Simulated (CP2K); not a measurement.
# C2H3O+ (SMILES CC#[O+]) at HF/def2-TZVP

What is the energy change on altering one bond length of C2H3O+ at HF/def2-TZVP? 

Program for the calculation: CP2K 2026.2.

### 1 Starting point

C2H3O+: 6 atoms, total charge +1, spin state singlet. SMILES: `CC#[O+]`. The coordinates come from a PBE0-D4/def2-TZVP relaxation.

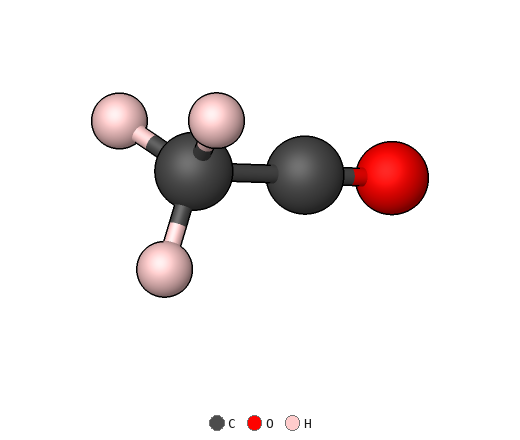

The structure, seen from a chosen angle (carbon dark grey, oxygen red, hydrogen pink).

### 2 The energy at HF/def2-TZVP

File qs.inp:

```
&GLOBAL
    PROJECT_NAME qs
    RUN_TYPE ENERGY
    PRINT_LEVEL MEDIUM
&END
&FORCE_EVAL
    METHOD QUICKSTEP
    &DFT
        BASIS_SET_FILE_NAME ./def2_tzvp.basis
        POTENTIAL_FILE_NAME POTENTIAL
        CHARGE 1
        # Quickstep
        &QS
            METHOD GAPW
            EPS_DEFAULT 1.0E-10
        &END
        &MGRID
            CUTOFF 280
            REL_CUTOFF 50
            NGRIDS 4
        &END
        # cluster boundary conditions
        &POISSON
            PERIODIC NONE
            POISSON_SOLVER MULTIPOLE
        &END
        &SCF
            SCF_GUESS ATOMIC
            EPS_SCF 1.0E-07
            MAX_SCF 80
            ADDED_MOS 10
            &DIAGONALIZATION
                ALGORITHM STANDARD
            &END
            &MIXING
                METHOD DIRECT_P_MIXING
                ALPHA 0.4
            &END
        &END
        # exchange and correlation
        &XC
            &XC_FUNCTIONAL NONE
            &END
            # exact exchange
            &HF
                FRACTION 1
                &SCREENING
                    EPS_SCHWARZ 1.0E-10
                &END
                &MEMORY
                    MAX_MEMORY 1050
                &END
            &END
        &END
        &PRINT
            &MOMENTS
                PERIODIC F
                REFERENCE COM
                MAX_MOMENT 1
            &END
            &MO ON
                ENERGIES T
                OCCUPATION_NUMBERS T
                NDIGITS 6
                &EACH
                    QS_SCF 0
                &END
                ADD_LAST NUMERIC
            &END
            &LOWDIN ON
            &END
            &HIRSHFELD OFF
            &END
        &END
    &END
    &SUBSYS
        # box in angstrom
        &CELL
            ABC 9.7 9.6 9.1
            PERIODIC NONE
        &END
        &COORD
            UNIT bohr
            C     -0.6077359     0.5827915    -0.3639613
            C      1.1672838    -1.1198517     0.6991987
            O      2.5585002    -2.4528645     1.5320010
            H     -0.1392728     0.8448966    -2.3682048
            H     -2.5021864    -0.2381055    -0.1577921
            H     -0.4764000     2.3833226     0.6585696
        &END
        &TOPOLOGY
            &CENTER_COORDINATES
            &END
        &END
        &KIND C
            BASIS_SET def2-TZVP
            POTENTIAL ALL
            LEBEDEV_GRID 194
            RADIAL_GRID 100
        &END
        &KIND O
            BASIS_SET def2-TZVP
            POTENTIAL ALL
            LEBEDEV_GRID 194
            RADIAL_GRID 100
        &END
        &KIND H
            BASIS_SET def2-TZVP
            POTENTIAL ALL
            LEBEDEV_GRID 194
            RADIAL_GRID 100
        &END
    &END
&END
```

Launch:

```console
$ OMP_NUM_THREADS=1 cp2k.psmp -i qs.inp -o qs.out
```

The log of the run, cut to the lines that bear on the results:

```text
CP2K| version string:                                       CP2K version 2026.2
[...]
 GLOBAL| Method name                                                        CP2K
[...]
 GLOBAL| Run type                                                         ENERGY
[...]
 DFT| Spin restricted Kohn-Sham (RKS) calculation                            RKS
 DFT| Multiplicity                                                             1
[...]
 DFT| Charge                                                                   1
[...]
 QS| Method:                                                                GAPW
[...]
 QS| Density cutoff [a.u.]:                                                140.0
[...]
 QS| Relative density cutoff [a.u.]:                                        25.0
[...]
                             - Atoms:                                          6
[...]
                             - Spherical basis functions:                    111
[...]
 Number of electrons:                                                         22
[...]
     1 P_Mix/Diag. 0.40E+00    6.0     0.30319000      -148.5934800979 -1.49E+02
[...]
    16 DIIS/Diag.  0.21E-06    0.6     0.00000004      -152.1228595606 -2.07E-12
  *** SCF run converged in    16 steps ***
[...]
  Overlap energy of the core charge distribution:               0.00002406313103
  Self energy of the core charge distribution:               -135.36703534257913
  Core Hamiltonian energy:                                    -20.25441718953474
  Hartree energy:                                              44.24156357759966
  Exchange-correlation energy:                                  0.00000000000000
  Hartree-Fock Exchange energy:                               -19.35481774754434
[...]
                     Mulliken Population Analysis
 #  Atom  Element  Kind  Atomic population                           Net charge
       1     C        1          6.207351                             -0.207351
       2     C        1          5.575170                              0.424830
       3     O        2          7.962118                              0.037882
       4     H        3          0.752281                              0.247719
       5     H        3          0.751396                              0.248604
       6     H        3          0.751683                              0.248317
 # Total charge                             22.000000                  1.000000
[...]
  Dipole moment [Debye]
    X= -0.2334306E+01 Y=  0.2239712E+01 Z= -0.1403368E+01  Total=      3.5262921
 ENERGY| Total FORCE_EVAL ( QS ) energy [hartree]           -152.122859560622629
[...]
```

Run time: 16 s. Hardware: 1 thread of Arm Neoverse V1, shared host; peak memory 0.56 GiB.

### 3 The distorted shape

File run.inp:

```
&GLOBAL
  PROJECT_NAME run
  RUN_TYPE ENERGY
  PRINT_LEVEL MEDIUM
&END GLOBAL

&FORCE_EVAL
  METHOD QUICKSTEP
  &DFT
    BASIS_SET_FILE_NAME ./def2_tzvp.basis
    POTENTIAL_FILE_NAME POTENTIAL
    CHARGE 1
    ! Quickstep
    &QS
      METHOD GAPW
      EPS_DEFAULT 1.0E-10
    &END QS
    ! plane-wave cutoff in Ry
    &MGRID
      CUTOFF 280
      REL_CUTOFF 50
      NGRIDS 4
    &END MGRID
    ! isolated system
    &POISSON
      PERIODIC NONE
      POISSON_SOLVER MULTIPOLE
    &END POISSON
    ! self-consistent field
    &SCF
      SCF_GUESS ATOMIC
      EPS_SCF 1.0E-06
      MAX_SCF 30
      &OT
        MINIMIZER CG
        PRECONDITIONER FULL_SINGLE_INVERSE
      &END OT
      &OUTER_SCF
        EPS_SCF 1.0E-06
        MAX_SCF 8
      &END OUTER_SCF
    &END SCF
    ! exchange and correlation
    &XC
      &XC_FUNCTIONAL NONE
      &END XC_FUNCTIONAL
      &HF
        FRACTION 1
        &SCREENING
          EPS_SCHWARZ 1.0E-10
        &END SCREENING
        &MEMORY
          MAX_MEMORY 1050
        &END MEMORY
      &END HF
    &END XC
    &PRINT
      &MOMENTS
        PERIODIC F
        REFERENCE COM
        MAX_MOMENT 1
      &END MOMENTS
      &MO_CUBES
        NLUMO 3
        NHOMO -1
        WRITE_CUBE F
      &END MO_CUBES
      &LOWDIN ON
      &END LOWDIN
      &HIRSHFELD OFF
      &END HIRSHFELD
    &END PRINT
  &END DFT
  &SUBSYS
    &CELL
      ABC 9.7 9.7 9.1
      PERIODIC NONE
    &END CELL
    &COORD
      C     -0.332024     0.165496    -0.273756
      C      0.607276    -0.735504     0.288844
      O      1.343476    -1.440904     0.729544
      H     -0.084124     0.304196    -1.334356
      H     -1.334524    -0.268904    -0.164656
      H     -0.252100     1.261200     0.348500
    &END COORD
    &TOPOLOGY
      &CENTER_COORDINATES
      &END CENTER_COORDINATES
    &END TOPOLOGY
    &KIND C
      BASIS_SET def2-TZVP
      POTENTIAL ALL
      LEBEDEV_GRID 194
      RADIAL_GRID 100
    &END KIND
    &KIND O
      BASIS_SET def2-TZVP
      POTENTIAL ALL
      LEBEDEV_GRID 194
      RADIAL_GRID 100
    &END KIND
    &KIND H
      BASIS_SET def2-TZVP
      POTENTIAL ALL
      LEBEDEV_GRID 194
      RADIAL_GRID 100
    &END KIND
  &END SUBSYS
&END FORCE_EVAL
```

Launch:

```console
$ OMP_NUM_THREADS=1 cp2k.psmp run.inp > run.out
```

The log of the run, cut to the lines that bear on the results:

```text
CP2K| version string:                                       CP2K version 2026.2
[...]
 GLOBAL| Method name                                                        CP2K
[...]
 GLOBAL| Run type                                                         ENERGY
[...]
 DFT| Spin restricted Kohn-Sham (RKS) calculation                            RKS
 DFT| Multiplicity                                                             1
[...]
 DFT| Charge                                                                   1
[...]
 QS| Method:                                                                GAPW
[...]
 QS| Density cutoff [a.u.]:                                                140.0
[...]
 QS| Relative density cutoff [a.u.]:                                        25.0
[...]
                             - Atoms:                                          6
[...]
                             - Spherical basis functions:                    111
[...]
 Number of electrons:                                                         22
[...]
     1 OT CG       0.80E-01    6.0     0.56491294      -143.1729699215 -1.43E+02
[...]
    29 OT CG       0.17E-01    0.6     0.00000094      -152.1079613783 -3.89E-11
  *** SCF run converged in    29 steps ***
[...]
  Overlap energy of the core charge distribution:               0.00002335604580
  Self energy of the core charge distribution:               -135.36703534257913
  Core Hamiltonian energy:                                    -20.39697320035890
  Hartree energy:                                              44.35686037220172
  Exchange-correlation energy:                                  0.00000000000000
  Hartree-Fock Exchange energy:                               -19.29921915867583
[...]
  Dipole moment [Debye]
    X= -0.2371204E+01 Y=  0.2423308E+01 Z= -0.1353288E+01  Total=      3.6505366
[...]
 HOMO - LUMO gap [eV] :   18.175007
 ENERGY| Total FORCE_EVAL ( QS ) energy [hartree]           -152.107961378307920
[...]
```

Wall time 72 s (1 thread of Arm Neoverse V1, shared host); peak memory 0.56 GiB.

### 4 What came out

Level: HF/def2-TZVP.

| quantity | value |
| --- | --- |
| first shape: total energy | -152.12286 Eh |
| first shape: HOMO energy | -22.98 eV |
| first shape: LUMO energy | -3.69 eV |
| first shape: HOMO–LUMO gap | 19.29 eV |
| distorted shape: total energy | -152.10796 Eh |
| distorted shape: HOMO energy | -22.05 eV |
| distorted shape: LUMO energy | -3.88 eV |
| distorted shape: HOMO–LUMO gap | 18.18 eV |
| energy change with the C1–H6 bond stretched from 1.098 to 1.263 Å | 0.405 eV |

What this shows: With the C1–H6 bond stretched from 1.098 to 1.263 Å the energy rises by 0.41 eV (39.1 kJ/mol). The first shape isn't relaxed at this level, so the change isn't measured from a minimum.
